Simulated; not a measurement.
# Run report: C$_{2}$H$_{6}$N$_{2}$O, molecular dynamics (part 1 of 4)

System: C$_{2}$H$_{6}$N$_{2}$O, SMILES NC1NCO1.
Method: RKS PBE-D4/STO-3G.

It belongs to a series of runs on one base structure; here: dynamics from the start.

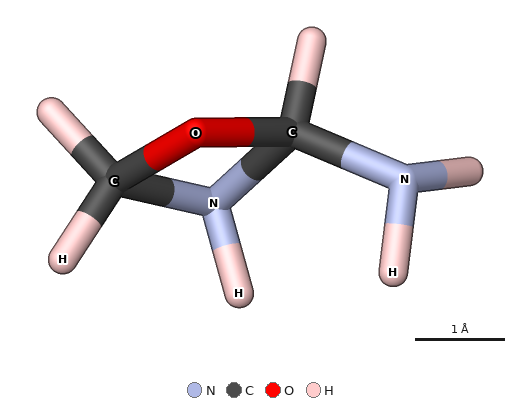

Figure 1. The starting structure (stick view, seen on its broad side).

Summary:

```json
{"quantity": "outcome", "value": "finished"}
{"quantity": "mean temperature over the second half", "value": "225 K"}
{"quantity": "trajectory", "value": "400 steps, 200 fs"}
{"quantity": "ensemble", "value": "nvt_langevin"}
{"quantity": "temperature in the input", "value": "300.0 K"}
{"quantity": "time step", "value": "0.5 fs"}
{"quantity": "potential energy (last step)", "value": "−7095.2730 eV"}
{"quantity": "mean-field energy (last step)", "value": "−7095.0910 eV"}
{"quantity": "largest force (length of the vector) (last step)", "value": "2.778 eV/Å"}
{"quantity": "hardware", "value": "1 thread of Arm Neoverse V2, 24 GiB of memory available, shared host"}
{"quantity": "wall time", "value": "7.9 min"}
{"quantity": "peak memory", "value": "0.078 GiB"}
```

Remarks:

So short a trajectory is not equilibrated. The logged temperature at the start can lie below the typed one, since it is counted over all degrees of freedom.

Input:
```yaml
crystal:
  periodic: [false, false, false]
  atoms:
    - { symbol: "N", position_ang: [-0.104385, 1.65445, 0.805793] }
    - { symbol: C, position_ang: [0.360182, 0.259797, 0.577505] }
    - { symbol: "N", position_ang: [-0.634794, -0.916153, 0.175935] }
    - { symbol: C, position_ang: [0.365391, -1.112595, -1.001117] }
    - { symbol: O, position_ang: [1.128092, 0.146412, -0.70794] }
    - { symbol: H, position_ang: [-0.591166, 1.655216, 1.753943] }
    - { symbol: H, position_ang: [-0.88946, 1.841603, 0.107727] }
    - { symbol: H, position_ang: [0.95084, -0.051066, 1.485118] }
    - { symbol: H, position_ang: [-1.429215, -0.357372, -0.306786] }
    - { symbol: H, position_ang: [0.979813, -2.037376, -0.835711] }
    - { symbol: H, position_ang: [-0.069898, -1.139816, -2.033767] }
basis:
  gaussian: { orbitals: STO-3G }
hamiltonian:
  xc: pbe
  dispersion: d4
md:
  timestep: 0.5
  n_steps: 400
  ensemble: nvt_langevin
  temperature: 300.0
  initial_velocities: maxwell_boltzmann
  seed: 660214
  friction: 0.005
scf:
  lower_state_search: "off"
```

Run as:
```bash
dft run input.yaml --threads 1 --pin off --max-ram 2048MiB --backend cpu --events-out ev --progress --plain --runs-dir out
```

What the program printed:
```
Engine: dft, aarch64-unknown-linux-gnu
Functional definition: PBE
  parameter kappa = 0.804
  parameter beta = 0.06672455060314922
  exchange = pbe_x(kappa = kappa, mu = beta*pi^2/3)
  correlation = pbe_c(beta = beta)
these checks for a lower state are left out or cut short: stability, starts, cluster_reference, orbital_swaps, neighbouring_geometries, increment
484 factors; integrals over basis functions are off by at most 1.0e-5 eV
mean field evaluation 1: about -7093.2703 eV, gradient 2.8e1 eV
mean field evaluation 2: about -7088.6834 eV, gradient 5.1e1 eV
mean field evaluation 4: about -7095.5914 eV, gradient 1.8e0 eV
mean field evaluation 8: about -7095.4618 eV, gradient 1.3e-1 eV
mean field evaluation 16: about -7095.4618 eV, gradient 9.1e-6 eV
mean field -7095.46183923 eV, -260.7534131150 hartree, gradient 9.9e-6 eV, S^2 0.000000; 0 other end points of the search recorded, 0 dependent functions left out
the calculation of the forces begins
reference -7095.46186127 eV, -260.7534139249 hartree; 20, 20 occupied and 11, 11 virtual orbitals, 484 factors
md step     0: t =     0.00 fs  T =   272.7 K  F+E_penalty+E_count = -7095.64429801 eV  E_kin = 0.387780 eV  (15 SCF iters)
these checks for a lower state are left out or cut short: stability, starts, cluster_reference, orbital_swaps, neighbouring_geometries, increment
484 factors; integrals over basis functions are off by at most 1.1e-5 eV
mean field -7095.45404908 eV, -260.7531268323 hartree, gradient 4.5e-6 eV, S^2 0.000000; 0 other end points of the search recorded, 0 dependent functions left out
the calculation of the forces begins
reference -7095.45407109 eV, -260.7531276412 hartree; 20, 20 occupied and 11, 11 virtual orbitals, 484 factors
md step     1: t =     0.50 fs  T =   273.0 K  F+E_penalty+E_count = -7095.63656115 eV  E_kin = 0.388105 eV  (20 SCF iters)
[... from here on the SCF iterations and repeated set-up lines of each step are left out, up to the last step ...]
md step     2: t =     1.00 fs  T =   258.9 K  F+E_penalty+E_count = -7095.61526347 eV  E_kin = 0.368180 eV  (20 SCF iters)
md step     3: t =     1.50 fs  T =   236.6 K  F+E_penalty+E_count = -7095.58540626 eV  E_kin = 0.336385 eV  (20 SCF iters)
md step     4: t =     2.00 fs  T =   218.1 K  F+E_penalty+E_count = -7095.55163110 eV  E_kin = 0.310144 eV  (20 SCF iters)
md step     5: t =     2.50 fs  T =   201.7 K  F+E_penalty+E_count = -7095.51728985 eV  E_kin = 0.286734 eV  (20 SCF iters)
md step     6: t =     3.00 fs  T =   174.9 K  F+E_penalty+E_count = -7095.48511218 eV  E_kin = 0.248629 eV  (20 SCF iters)
md step     7: t =     3.50 fs  T =   152.3 K  F+E_penalty+E_count = -7095.45579016 eV  E_kin = 0.216569 eV  (20 SCF iters)
md step     8: t =     4.00 fs  T =   125.5 K  F+E_penalty+E_count = -7095.42855177 eV  E_kin = 0.178491 eV  (20 SCF iters)
md step     9: t =     4.50 fs  T =   105.9 K  F+E_penalty+E_count = -7095.40232475 eV  E_kin = 0.150584 eV  (20 SCF iters)
md step    10: t =     5.00 fs  T =    91.7 K  F+E_penalty+E_count = -7095.37605058 eV  E_kin = 0.130338 eV  (20 SCF iters)
md step    11: t =     5.50 fs  T =    68.9 K  F+E_penalty+E_count = -7095.35185246 eV  E_kin = 0.097895 eV  (20 SCF iters)
md step    12: t =     6.00 fs  T =    55.6 K  F+E_penalty+E_count = -7095.33250609 eV  E_kin = 0.079103 eV  (13 SCF iters)
md step    13: t =     6.50 fs  T =    49.4 K  F+E_penalty+E_count = -7095.32181747 eV  E_kin = 0.070244 eV  (12 SCF iters)
md step    14: t =     7.00 fs  T =    52.6 K  F+E_penalty+E_count = -7095.32209098 eV  E_kin = 0.074859 eV  (13 SCF iters)
md step    15: t =     7.50 fs  T =    58.0 K  F+E_penalty+E_count = -7095.33335439 eV  E_kin = 0.082494 eV  (13 SCF iters)
md step    16: t =     8.00 fs  T =    78.5 K  F+E_penalty+E_count = -7095.35647193 eV  E_kin = 0.111569 eV  (12 SCF iters)
md step    17: t =     8.50 fs  T =   101.4 K  F+E_penalty+E_count = -7095.38747122 eV  E_kin = 0.144191 eV  (20 SCF iters)
md step    18: t =     9.00 fs  T =   129.7 K  F+E_penalty+E_count = -7095.41956152 eV  E_kin = 0.184439 eV  (20 SCF iters)
md step    19: t =     9.50 fs  T =   147.3 K  F+E_penalty+E_count = -7095.44760402 eV  E_kin = 0.209389 eV  (20 SCF iters)
md step    20: t =    10.00 fs  T =   161.8 K  F+E_penalty+E_count = -7095.46926416 eV  E_kin = 0.230081 eV  (20 SCF iters)
md step    21: t =    10.50 fs  T =   163.9 K  F+E_penalty+E_count = -7095.48472631 eV  E_kin = 0.233089 eV  (20 SCF iters)
md step    22: t =    11.00 fs  T =   168.1 K  F+E_penalty+E_count = -7095.49605629 eV  E_kin = 0.238948 eV  (20 SCF iters)
md step    23: t =    11.50 fs  T =   173.5 K  F+E_penalty+E_count = -7095.50517046 eV  E_kin = 0.246741 eV  (20 SCF iters)
md step    24: t =    12.00 fs  T =   179.2 K  F+E_penalty+E_count = -7095.51446699 eV  E_kin = 0.254847 eV  (20 SCF iters)
md step    25: t =    12.50 fs  T =   198.9 K  F+E_penalty+E_count = -7095.52608814 eV  E_kin = 0.282739 eV  (20 SCF iters)
md step    26: t =    13.00 fs  T =   206.4 K  F+E_penalty+E_count = -7095.53856913 eV  E_kin = 0.293485 eV  (20 SCF iters)
md step    27: t =    13.50 fs  T =   211.5 K  F+E_penalty+E_count = -7095.54820277 eV  E_kin = 0.300679 eV  (20 SCF iters)
md step    28: t =    14.00 fs  T =   220.7 K  F+E_penalty+E_count = -7095.55219462 eV  E_kin = 0.313759 eV  (20 SCF iters)
md step    29: t =    14.50 fs  T =   220.6 K  F+E_penalty+E_count = -7095.54914391 eV  E_kin = 0.313620 eV  (20 SCF iters)
md step    30: t =    15.00 fs  T =   213.4 K  F+E_penalty+E_count = -7095.53965571 eV  E_kin = 0.303373 eV  (20 SCF iters)
md step    31: t =    15.50 fs  T =   204.2 K  F+E_penalty+E_count = -7095.52539164 eV  E_kin = 0.290319 eV  (20 SCF iters)
md step    32: t =    16.00 fs  T =   196.6 K  F+E_penalty+E_count = -7095.50722796 eV  E_kin = 0.279528 eV  (20 SCF iters)
md step    33: t =    16.50 fs  T =   176.0 K  F+E_penalty+E_count = -7095.48790256 eV  E_kin = 0.250223 eV  (20 SCF iters)
md step    34: t =    17.00 fs  T =   171.6 K  F+E_penalty+E_count = -7095.47083243 eV  E_kin = 0.243970 eV  (20 SCF iters)
md step    35: t =    17.50 fs  T =   169.2 K  F+E_penalty+E_count = -7095.45790401 eV  E_kin = 0.240612 eV  (20 SCF iters)
md step    36: t =    18.00 fs  T =   151.7 K  F+E_penalty+E_count = -7095.45096235 eV  E_kin = 0.215731 eV  (20 SCF iters)
md step    37: t =    18.50 fs  T =   158.2 K  F+E_penalty+E_count = -7095.45061290 eV  E_kin = 0.224950 eV  (20 SCF iters)
md step    38: t =    19.00 fs  T =   162.0 K  F+E_penalty+E_count = -7095.45161254 eV  E_kin = 0.230337 eV  (20 SCF iters)
md step    39: t =    19.50 fs  T =   166.1 K  F+E_penalty+E_count = -7095.44891361 eV  E_kin = 0.236226 eV  (20 SCF iters)
md step    40: t =    20.00 fs  T =   159.0 K  F+E_penalty+E_count = -7095.44090550 eV  E_kin = 0.226108 eV  (20 SCF iters)
md step    41: t =    20.50 fs  T =   160.2 K  F+E_penalty+E_count = -7095.42647269 eV  E_kin = 0.227743 eV  (20 SCF iters)
md step    42: t =    21.00 fs  T =   151.0 K  F+E_penalty+E_count = -7095.40755579 eV  E_kin = 0.214656 eV  (20 SCF iters)
md step    43: t =    21.50 fs  T =   137.4 K  F+E_penalty+E_count = -7095.38938244 eV  E_kin = 0.195307 eV  (20 SCF iters)
md step    44: t =    22.00 fs  T =   121.6 K  F+E_penalty+E_count = -7095.37602760 eV  E_kin = 0.172880 eV  (20 SCF iters)
md step    45: t =    22.50 fs  T =   123.6 K  F+E_penalty+E_count = -7095.37238139 eV  E_kin = 0.175750 eV  (20 SCF iters)
md step    46: t =    23.00 fs  T =   119.9 K  F+E_penalty+E_count = -7095.38068980 eV  E_kin = 0.170438 eV  (20 SCF iters)
md step    47: t =    23.50 fs  T =   133.6 K  F+E_penalty+E_count = -7095.39800211 eV  E_kin = 0.190015 eV  (20 SCF iters)
md step    48: t =    24.00 fs  T =   148.2 K  F+E_penalty+E_count = -7095.41886920 eV  E_kin = 0.210687 eV  (20 SCF iters)
md step    49: t =    24.50 fs  T =   167.6 K  F+E_penalty+E_count = -7095.43837158 eV  E_kin = 0.238281 eV  (20 SCF iters)
md step    50: t =    25.00 fs  T =   179.9 K  F+E_penalty+E_count = -7095.45139261 eV  E_kin = 0.255858 eV  (20 SCF iters)
md step    51: t =    25.50 fs  T =   182.2 K  F+E_penalty+E_count = -7095.45531101 eV  E_kin = 0.259126 eV  (20 SCF iters)
md step    52: t =    26.00 fs  T =   181.5 K  F+E_penalty+E_count = -7095.45178100 eV  E_kin = 0.258122 eV  (20 SCF iters)
md step    53: t =    26.50 fs  T =   174.9 K  F+E_penalty+E_count = -7095.44420765 eV  E_kin = 0.248738 eV  (20 SCF iters)
md step    54: t =    27.00 fs  T =   164.0 K  F+E_penalty+E_count = -7095.43785812 eV  E_kin = 0.233235 eV  (20 SCF iters)
md step    55: t =    27.50 fs  T =   162.2 K  F+E_penalty+E_count = -7095.43739770 eV  E_kin = 0.230600 eV  (20 SCF iters)
md step    56: t =    28.00 fs  T =   173.1 K  F+E_penalty+E_count = -7095.44406393 eV  E_kin = 0.246182 eV  (20 SCF iters)
md step    57: t =    28.50 fs  T =   190.8 K  F+E_penalty+E_count = -7095.45640896 eV  E_kin = 0.271283 eV  (20 SCF iters)
md step    58: t =    29.00 fs  T =   198.2 K  F+E_penalty+E_count = -7095.47015169 eV  E_kin = 0.281814 eV  (20 SCF iters)
md step    59: t =    29.50 fs  T =   208.2 K  F+E_penalty+E_count = -7095.48182784 eV  E_kin = 0.296069 eV  (20 SCF iters)
md step    60: t =    30.00 fs  T =   197.6 K  F+E_penalty+E_count = -7095.48660333 eV  E_kin = 0.280901 eV  (20 SCF iters)
md step    61: t =    30.50 fs  T =   192.0 K  F+E_penalty+E_count = -7095.48201937 eV  E_kin = 0.272968 eV  (20 SCF iters)
md step    62: t =    31.00 fs  T =   187.9 K  F+E_penalty+E_count = -7095.46888308 eV  E_kin = 0.267226 eV  (20 SCF iters)
md step    63: t =    31.50 fs  T =   183.2 K  F+E_penalty+E_count = -7095.45067429 eV  E_kin = 0.260462 eV  (20 SCF iters)
md step    64: t =    32.00 fs  T =   169.5 K  F+E_penalty+E_count = -7095.43363251 eV  E_kin = 0.241017 eV  (20 SCF iters)
md step    65: t =    32.50 fs  T =   158.3 K  F+E_penalty+E_count = -7095.42229952 eV  E_kin = 0.225103 eV  (20 SCF iters)
md step    66: t =    33.00 fs  T =   167.3 K  F+E_penalty+E_count = -7095.41845685 eV  E_kin = 0.237868 eV  (20 SCF iters)
md step    67: t =    33.50 fs  T =   176.0 K  F+E_penalty+E_count = -7095.41987268 eV  E_kin = 0.250208 eV  (20 SCF iters)
md step    68: t =    34.00 fs  T =   183.2 K  F+E_penalty+E_count = -7095.42311862 eV  E_kin = 0.260478 eV  (20 SCF iters)
md step    69: t =    34.50 fs  T =   195.7 K  F+E_penalty+E_count = -7095.42551995 eV  E_kin = 0.278213 eV  (20 SCF iters)
md step    70: t =    35.00 fs  T =   195.3 K  F+E_penalty+E_count = -7095.42523566 eV  E_kin = 0.277695 eV  (20 SCF iters)
md step    71: t =    35.50 fs  T =   181.4 K  F+E_penalty+E_count = -7095.42109243 eV  E_kin = 0.257907 eV  (20 SCF iters)
md step    72: t =    36.00 fs  T =   169.6 K  F+E_penalty+E_count = -7095.41530951 eV  E_kin = 0.241210 eV  (20 SCF iters)
md step    73: t =    36.50 fs  T =   168.0 K  F+E_penalty+E_count = -7095.41082842 eV  E_kin = 0.238921 eV  (20 SCF iters)
md step    74: t =    37.00 fs  T =   176.9 K  F+E_penalty+E_count = -7095.40864971 eV  E_kin = 0.251462 eV  (20 SCF iters)
md step    75: t =    37.50 fs  T =   166.9 K  F+E_penalty+E_count = -7095.41206787 eV  E_kin = 0.237291 eV  (20 SCF iters)
md step    76: t =    38.00 fs  T =   183.3 K  F+E_penalty+E_count = -7095.42411590 eV  E_kin = 0.260615 eV  (20 SCF iters)
md step    77: t =    38.50 fs  T =   202.7 K  F+E_penalty+E_count = -7095.44209941 eV  E_kin = 0.288142 eV  (20 SCF iters)
md step    78: t =    39.00 fs  T =   214.7 K  F+E_penalty+E_count = -7095.46084256 eV  E_kin = 0.305215 eV  (20 SCF iters)
md step    79: t =    39.50 fs  T =   225.1 K  F+E_penalty+E_count = -7095.47509375 eV  E_kin = 0.320001 eV  (20 SCF iters)
md step    80: t =    40.00 fs  T =   227.3 K  F+E_penalty+E_count = -7095.48227377 eV  E_kin = 0.323256 eV  (20 SCF iters)
md step    81: t =    40.50 fs  T =   237.7 K  F+E_penalty+E_count = -7095.48219466 eV  E_kin = 0.338012 eV  (20 SCF iters)
md step    82: t =    41.00 fs  T =   239.9 K  F+E_penalty+E_count = -7095.47548169 eV  E_kin = 0.341153 eV  (20 SCF iters)
md step    83: t =    41.50 fs  T =   234.8 K  F+E_penalty+E_count = -7095.46405227 eV  E_kin = 0.333845 eV  (20 SCF iters)
md step    84: t =    42.00 fs  T =   218.1 K  F+E_penalty+E_count = -7095.45234861 eV  E_kin = 0.310178 eV  (20 SCF iters)
md step    85: t =    42.50 fs  T =   198.7 K  F+E_penalty+E_count = -7095.44468378 eV  E_kin = 0.282462 eV  (20 SCF iters)
md step    86: t =    43.00 fs  T =   194.5 K  F+E_penalty+E_count = -7095.44126220 eV  E_kin = 0.276581 eV  (20 SCF iters)
md step    87: t =    43.50 fs  T =   187.3 K  F+E_penalty+E_count = -7095.44063432 eV  E_kin = 0.266258 eV  (20 SCF iters)
md step    88: t =    44.00 fs  T =   179.8 K  F+E_penalty+E_count = -7095.43946122 eV  E_kin = 0.255633 eV  (20 SCF iters)
md step    89: t =    44.50 fs  T =   185.0 K  F+E_penalty+E_count = -7095.43386045 eV  E_kin = 0.263096 eV  (20 SCF iters)
md step    90: t =    45.00 fs  T =   182.7 K  F+E_penalty+E_count = -7095.42273133 eV  E_kin = 0.259797 eV  (21 SCF iters)
md step    91: t =    45.50 fs  T =   172.5 K  F+E_penalty+E_count = -7095.40794395 eV  E_kin = 0.245260 eV  (21 SCF iters)
md step    92: t =    46.00 fs  T =   164.9 K  F+E_penalty+E_count = -7095.39375654 eV  E_kin = 0.234439 eV  (21 SCF iters)
md step    93: t =    46.50 fs  T =   152.9 K  F+E_penalty+E_count = -7095.38438429 eV  E_kin = 0.217348 eV  (20 SCF iters)
md step    94: t =    47.00 fs  T =   153.1 K  F+E_penalty+E_count = -7095.37993697 eV  E_kin = 0.217699 eV  (20 SCF iters)
md step    95: t =    47.50 fs  T =   148.9 K  F+E_penalty+E_count = -7095.37979444 eV  E_kin = 0.211724 eV  (20 SCF iters)
md step    96: t =    48.00 fs  T =   162.8 K  F+E_penalty+E_count = -7095.38704799 eV  E_kin = 0.231442 eV  (20 SCF iters)
md step    97: t =    48.50 fs  T =   174.1 K  F+E_penalty+E_count = -7095.40239039 eV  E_kin = 0.247485 eV  (20 SCF iters)
md step    98: t =    49.00 fs  T =   185.9 K  F+E_penalty+E_count = -7095.42401579 eV  E_kin = 0.264370 eV  (20 SCF iters)
md step    99: t =    49.50 fs  T =   202.2 K  F+E_penalty+E_count = -7095.44826106 eV  E_kin = 0.287521 eV  (20 SCF iters)
md step   100: t =    50.00 fs  T =   216.1 K  F+E_penalty+E_count = -7095.46864218 eV  E_kin = 0.307296 eV  (20 SCF iters)
md step   101: t =    50.50 fs  T =   228.7 K  F+E_penalty+E_count = -7095.47990275 eV  E_kin = 0.325169 eV  (20 SCF iters)
md step   102: t =    51.00 fs  T =   229.6 K  F+E_penalty+E_count = -7095.48036377 eV  E_kin = 0.326517 eV  (20 SCF iters)
md step   103: t =    51.50 fs  T =   220.5 K  F+E_penalty+E_count = -7095.47399415 eV  E_kin = 0.313484 eV  (20 SCF iters)
md step   104: t =    52.00 fs  T =   209.5 K  F+E_penalty+E_count = -7095.46599358 eV  E_kin = 0.297834 eV  (20 SCF iters)
md step   105: t =    52.50 fs  T =   215.3 K  F+E_penalty+E_count = -7095.46137495 eV  E_kin = 0.306117 eV  (20 SCF iters)
md step   106: t =    53.00 fs  T =   219.8 K  F+E_penalty+E_count = -7095.46379550 eV  E_kin = 0.312494 eV  (20 SCF iters)
md step   107: t =    53.50 fs  T =   220.5 K  F+E_penalty+E_count = -7095.47074793 eV  E_kin = 0.313545 eV  (20 SCF iters)
md step   108: t =    54.00 fs  T =   223.6 K  F+E_penalty+E_count = -7095.47675813 eV  E_kin = 0.317984 eV  (20 SCF iters)
md step   109: t =    54.50 fs  T =   229.1 K  F+E_penalty+E_count = -7095.47643809 eV  E_kin = 0.325748 eV  (20 SCF iters)
md step   110: t =    55.00 fs  T =   224.2 K  F+E_penalty+E_count = -7095.46691221 eV  E_kin = 0.318778 eV  (20 SCF iters)
md step   111: t =    55.50 fs  T =   214.3 K  F+E_penalty+E_count = -7095.44794215 eV  E_kin = 0.304767 eV  (20 SCF iters)
md step   112: t =    56.00 fs  T =   200.4 K  F+E_penalty+E_count = -7095.42187853 eV  E_kin = 0.284979 eV  (20 SCF iters)
md step   113: t =    56.50 fs  T =   183.4 K  F+E_penalty+E_count = -7095.39236305 eV  E_kin = 0.260755 eV  (20 SCF iters)
md step   114: t =    57.00 fs  T =   167.0 K  F+E_penalty+E_count = -7095.36592934 eV  E_kin = 0.237515 eV  (20 SCF iters)
md step   115: t =    57.50 fs  T =   150.1 K  F+E_penalty+E_count = -7095.34830180 eV  E_kin = 0.213391 eV  (20 SCF iters)
md step   116: t =    58.00 fs  T =   144.0 K  F+E_penalty+E_count = -7095.34015967 eV  E_kin = 0.204775 eV  (21 SCF iters)
md step   117: t =    58.50 fs  T =   147.2 K  F+E_penalty+E_count = -7095.34099976 eV  E_kin = 0.209274 eV  (21 SCF iters)
md step   118: t =    59.00 fs  T =   161.2 K  F+E_penalty+E_count = -7095.35061535 eV  E_kin = 0.229236 eV  (20 SCF iters)
md step   119: t =    59.50 fs  T =   165.2 K  F+E_penalty+E_count = -7095.36458294 eV  E_kin = 0.234940 eV  (20 SCF iters)
md step   120: t =    60.00 fs  T =   171.0 K  F+E_penalty+E_count = -7095.37820029 eV  E_kin = 0.243117 eV  (20 SCF iters)
md step   121: t =    60.50 fs  T =   186.0 K  F+E_penalty+E_count = -7095.38915374 eV  E_kin = 0.264455 eV  (20 SCF iters)
md step   122: t =    61.00 fs  T =   185.7 K  F+E_penalty+E_count = -7095.39384551 eV  E_kin = 0.264044 eV  (20 SCF iters)
md step   123: t =    61.50 fs  T =   188.9 K  F+E_penalty+E_count = -7095.39436286 eV  E_kin = 0.268561 eV  (20 SCF iters)
md step   124: t =    62.00 fs  T =   200.3 K  F+E_penalty+E_count = -7095.39614400 eV  E_kin = 0.284749 eV  (20 SCF iters)
md step   125: t =    62.50 fs  T =   202.2 K  F+E_penalty+E_count = -7095.40357915 eV  E_kin = 0.287500 eV  (20 SCF iters)
md step   126: t =    63.00 fs  T =   208.4 K  F+E_penalty+E_count = -7095.41841704 eV  E_kin = 0.296284 eV  (20 SCF iters)
md step   127: t =    63.50 fs  T =   237.8 K  F+E_penalty+E_count = -7095.44198563 eV  E_kin = 0.338113 eV  (21 SCF iters)
md step   128: t =    64.00 fs  T =   262.3 K  F+E_penalty+E_count = -7095.47128734 eV  E_kin = 0.373009 eV  (21 SCF iters)
md step   129: t =    64.50 fs  T =   267.0 K  F+E_penalty+E_count = -7095.49733449 eV  E_kin = 0.379595 eV  (20 SCF iters)
md step   130: t =    65.00 fs  T =   282.5 K  F+E_penalty+E_count = -7095.51514822 eV  E_kin = 0.401612 eV  (20 SCF iters)
md step   131: t =    65.50 fs  T =   290.6 K  F+E_penalty+E_count = -7095.52219435 eV  E_kin = 0.413169 eV  (20 SCF iters)
md step   132: t =    66.00 fs  T =   298.0 K  F+E_penalty+E_count = -7095.51926767 eV  E_kin = 0.423771 eV  (20 SCF iters)
md step   133: t =    66.50 fs  T =   292.9 K  F+E_penalty+E_count = -7095.50956311 eV  E_kin = 0.416530 eV  (20 SCF iters)
md step   134: t =    67.00 fs  T =   284.1 K  F+E_penalty+E_count = -7095.49586886 eV  E_kin = 0.403910 eV  (20 SCF iters)
md step   135: t =    67.50 fs  T =   276.4 K  F+E_penalty+E_count = -7095.48222712 eV  E_kin = 0.393042 eV  (20 SCF iters)
md step   136: t =    68.00 fs  T =   264.9 K  F+E_penalty+E_count = -7095.47197500 eV  E_kin = 0.376628 eV  (20 SCF iters)
md step   137: t =    68.50 fs  T =   261.5 K  F+E_penalty+E_count = -7095.46608558 eV  E_kin = 0.371807 eV  (20 SCF iters)
md step   138: t =    69.00 fs  T =   261.9 K  F+E_penalty+E_count = -7095.46393629 eV  E_kin = 0.372397 eV  (20 SCF iters)
md step   139: t =    69.50 fs  T =   261.3 K  F+E_penalty+E_count = -7095.46325801 eV  E_kin = 0.371536 eV  (20 SCF iters)
md step   140: t =    70.00 fs  T =   260.1 K  F+E_penalty+E_count = -7095.46281919 eV  E_kin = 0.369873 eV  (20 SCF iters)
md step   141: t =    70.50 fs  T =   250.9 K  F+E_penalty+E_count = -7095.46135789 eV  E_kin = 0.356728 eV  (20 SCF iters)
md step   142: t =    71.00 fs  T =   249.0 K  F+E_penalty+E_count = -7095.45523164 eV  E_kin = 0.354054 eV  (20 SCF iters)
md step   143: t =    71.50 fs  T =   234.2 K  F+E_penalty+E_count = -7095.44230037 eV  E_kin = 0.332963 eV  (20 SCF iters)
```
